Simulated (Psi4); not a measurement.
## Run report: CO2, property calculation

The run: property calculation of CO2, SMILES O=C=O. Method and program: PBE0/STO-3G, RKS (Psi4 1.11).

The geometry comes from this level: PBE0-D4/def2-TZVP.

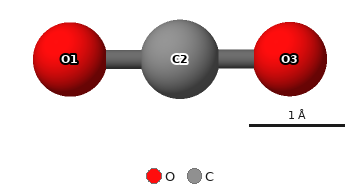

The input geometry (ball-and-stick view, seen on its broad side; atoms are numbered from 1 in the order of the input).

**Input file (calc.inp)**
```
memory 1.6 GB

molecule m {
  0 1
  O      0.371620    -1.091900     0.088230
  C      0.000120     0.000050     0.000070
  O     -0.371750     1.091850    -0.088290
  units angstrom
  symmetry c1
}

set puream true
set scf_type pk
set dft_radial_points 99
set dft_spherical_points 590

E, wfn = energy("pbe0/STO-3G", return_wfn=True)
oeprop(wfn, "DIPOLE", "QUADRUPOLE", "MULLIKEN_CHARGES", "LOWDIN_CHARGES", title="PBE0")
```

Run as:
```bash
psi4 -i calc.inp -o calc.out -n 1
```

**The program's output**
```
Psi4 1.11 release

   => Loading Basis Set <=

    Name: STO-3G
    Role: ORBITAL
    Keyword: BASIS

         ---------------------------------------------------------
                                   SCF
                              RKS Reference
                        1 Threads,   1525 MiB Core
         ---------------------------------------------------------

  ==> Geometry <==

    Molecular point group: c1
    Full point group: Cs

    Geometry (in Angstrom), charge = 0, multiplicity = 1:

       Center              X                  Y                   Z               Mass
    ------------   -----------------  -----------------  -----------------  -----------------
         O            0.371593221477    -1.095468580787     0.000000000000    15.994914619570
         C            0.000152866539     0.000054719205     0.000000000000    12.000000000000
         O           -0.371707907833     1.095427528335    -0.000000000000    15.994914619570

  Running in c1 symmetry.

  Rotational constants: A = 38762430.68231  B =      0.39381  C =      0.39381 [cm^-1]
  Rotational constants: A = 1162068437230.39844  B =  11806.10880  C =  11806.10868 [MHz]
  Nuclear repulsion =   58.554711849314685

  Charge       = 0
  Multiplicity = 1
  Electrons    = 22
  Nalpha       = 11
  Nbeta        = 11

  ==> Algorithm <==

  SCF Algorithm Type is PK.
  DIIS enabled.
  MOM disabled.
  Fractional occupation disabled.
  Guess Type is SAD.
  Energy threshold   = 1.00e-06
  Density threshold  = 1.00e-06
  Integral threshold = 1.00e-12

  ==> Primary Basis <==

  Basis Set: STO-3G
    Blend: STO-3G
    Number of shells: 9
    Number of basis functions: 15
    Number of Cartesian functions: 15
    Spherical Harmonics?: true
    Max angular momentum: 1

  ==> DFT Potential <==

   => LibXC <=

    Version 7.1.2

   => Composite Functional: PBE0 <=

    PBE0 Hyb-GGA Exchange-Correlation Functional

    Deriv               =              1
    GGA                 =           TRUE
    Meta                =          FALSE

    Exchange Hybrid     =           TRUE
    MP2 Hybrid          =          FALSE

   => Exchange Functionals <=

    0.7500   Perdew, Burke & Ernzerhof

   => Exact (HF) Exchange <=

    0.2500               HF

   => Correlation Functionals <=

    1.0000   Perdew, Burke & Ernzerhof

   => LibXC Density Thresholds  <==

    XC_HYB_GGA_XC_PBEH:  1.00E-15

   => Molecular Quadrature <=

    Radial Scheme          =       TREUTLER
    Pruning Scheme         =           NONE
    Nuclear Scheme         =       TREUTLER

    Blocking Scheme        =         OCTREE
    BS radius alpha        =              1
    Pruning alpha          =              1
    Radial Points          =             99
    Spherical Points       =            590
    Total Points           =         161564
    Total Blocks           =           1265
    Max Points             =            256
    Max Functions          =             15
    Weights Tolerance      =       1.00E-15

  ==> Integral Setup <==

  Using in-core PK algorithm.
   Calculation information:
      Number of atoms:                   3
      Number of AO shells:               9
      Number of primitives:             27
      Number of atomic orbitals:        15
      Number of basis functions:        15

      Integral cutoff                 1.00e-12
      Number of threads:                 1

  Performing in-core PK
  Using 14520 doubles for integral storage.
  We computed 990 shell quartets total.
  Whereas there are 1035 unique shell quartets.

  ==> DiskJK: Disk-Based J/K Matrices <==

    J tasked:                  Yes
    K tasked:                  Yes
    wK tasked:                  No
    Memory [MiB]:             1079
    Schwarz Cutoff:          1E-12

  Cached 100.0% of DFT collocation blocks in 0.064 [GiB].

  Minimum eigenvalue in the overlap matrix is 1.7410657621E-01.
  Reciprocal condition number of the overlap matrix is 9.3152111334E-02.
    Using symmetric orthogonalization.

  ==> Pre-Iterations <==

  SCF Guess: Superposition of Atomic Densities via on-the-fly atomic UHF (no occupation information).

   -------------------------
    Irrep   Nso     Nmo
   -------------------------
     A         15      15
   -------------------------
    Total      15      15
   -------------------------

  ==> Iterations <==

                        Total Energy        Delta E     RMS |[F,P]|

   @RKS iter SAD:  -185.10764039779315   -1.85108e+02   0.00000e+00
   @RKS iter   1:  -185.70921824071524   -6.01578e-01   2.70187e-02 ADIIS/DIIS
   @RKS iter   2:  -185.64941335350690    5.98049e-02   3.57160e-02 ADIIS/DIIS
   @RKS iter   3:  -185.80450176390610   -1.55088e-01   1.34069e-03 ADIIS/DIIS
   @RKS iter   4:  -185.80470972913818   -2.07965e-04   3.24194e-05 DIIS
   @RKS iter   5:  -185.80470982012696   -9.09888e-08   1.56401e-05 DIIS
   @RKS iter   6:  -185.80470984975071   -2.96237e-08   3.25563e-07 DIIS
  Energy and wave function converged.

  ==> Post-Iterations <==

   Electrons on quadrature grid:
      Ntotal   =   21.9999999212 ; deviation = -7.880e-08

    Orbital Energies [Eh]
    ---------------------

    Doubly Occupied:

       1A    -19.060216     2A    -19.059946     3A    -10.230534
       4A     -1.140550     5A     -1.088570     6A     -0.471511
       7A     -0.461952     8A     -0.461952     9A     -0.404111
      10A     -0.255905    11A     -0.255905

    Virtual:

      12A      0.152399    13A      0.152399    14A      0.318705
      15A      1.057751

    Final Occupation by Irrep:
              A
    DOCC [    11 ]
    NA   [    11 ]
    NB   [    11 ]

  @RKS Final Energy:  -185.80470984975071

   => Energetics <=

    Nuclear Repulsion Energy =             58.5547118493146854
    One-Electron Energy =                -370.7928399797432917
    Two-Electron Energy =                 143.4518941112199286
    DFT Exchange-Correlation Energy =     -17.0184758305420409
    Empirical Dispersion Energy =           0.0000000000000000
    VV10 Nonlocal Energy =                  0.0000000000000000
    Total Energy =                       -185.8047098497507079

Computation Completed

Properties will be evaluated at   0.000000,   0.000000,   0.000000 [a0]

Properties computed using the SCF density matrix

 Multipole Moments:

 ------------------------------------------------------------------------------------
     Multipole            Electronic (a.u.)      Nuclear  (a.u.)        Total (a.u.)
 ------------------------------------------------------------------------------------

 L = 1.  Multiply by 2.5417464519 to convert [e a0] to [Debye]
 Dipole X            :          0.0001443           -0.0000006            0.0001437
 Dipole Y            :          0.0000563           -0.0000002            0.0000561
 Dipole Z            :          0.0000000           -0.0000000            0.0000000
 Magnitude           :                                                    0.0001543

 ------------------------------------------------------------------------------------

	total time  =          2 seconds =       0.03 minutes

Properties will be evaluated at   0.000000,   0.000000,   0.000000 [a0]

Properties computed using the PBE0 density matrix

 Multipole Moments:

 ------------------------------------------------------------------------------------
     Multipole            Electronic (a.u.)      Nuclear  (a.u.)        Total (a.u.)
 ------------------------------------------------------------------------------------

 L = 1.  Multiply by 2.5417464519 to convert [e a0] to [Debye]
 Dipole X            :          0.0001443           -0.0000006            0.0001437
 Dipole Y            :          0.0000563           -0.0000002            0.0000561
 Dipole Z            :          0.0000000           -0.0000000            0.0000000
 Magnitude           :                                                    0.0001543

 L = 2.  Multiply by 1.3450342976 to convert [e a0^2] to [Debye ang]
 Quadrupole XX       :        -17.9759665            7.8920049          -10.0839616
 Quadrupole XY       :         24.1471183          -23.2618525            0.8852657
 Quadrupole XZ       :         -0.0000000            0.0000000           -0.0000000
 Quadrupole YY       :        -80.9577718           68.5648128          -12.3929590
 Quadrupole YZ       :          0.0000000           -0.0000000            0.0000000
 Quadrupole ZZ       :         -9.7836192            0.0000000           -9.7836192
 Traceless XX        :         18.2631526          -17.5936010            0.6695517
 Traceless YY        :        -44.7186526           43.0792069           -1.6394457
 Traceless ZZ        :         26.4555000          -25.4856059            0.9698941

 ------------------------------------------------------------------------------------
  Mulliken Charges: (a.u.)
   Center  Symbol    Alpha    Beta     Spin     Total
       1     O     4.08306  4.08306  0.00000 -0.16613
       2     C     2.83387  2.83387  0.00000  0.33226
       3     O     4.08307  4.08307  0.00000 -0.16613

   Total alpha = 11.00000, Total beta = 11.00000, Total charge = -0.00000

  Lowdin Charges: (a.u.)
   Center  Symbol    Alpha    Beta     Spin     Total
       1     O     4.04273  4.04273  0.00000 -0.08545
       2     C     2.91455  2.91455  0.00000  0.17090
       3     O     4.04273  4.04273  0.00000 -0.08545

  Total alpha = 11.00000, Total beta = 11.00000, Total charge = -0.00000

    Psi4 run time: 0:00:02.30
```

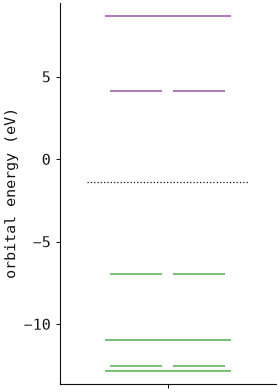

Orbital energies near the frontier; the dotted line parts filled from empty levels, and levels within 0.02 eV of each other stand side by side. Highest filled −6.96 eV, lowest empty 4.15 eV, 11.11 eV apart.

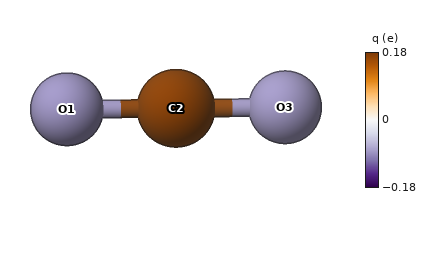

Löwdin charges, as the colour of each atom (ball-and-stick view, seen on its broad side; atoms are numbered from 1 in the order of the input). By element: O −0.09 and C +0.17 e.

**Summary**

```tsv
quantity	value
outcome	converged
total energy	−185.804710 hartree
basis functions	15
HOMO	−6.96 eV
LUMO	4.15 eV
dipole moment	0.00 D
hardware	1 thread of Intel Xeon @ 2.70GHz, 189 GiB of memory available, shared host
wall time	3.9 s
peak memory	0.27 GiB
```
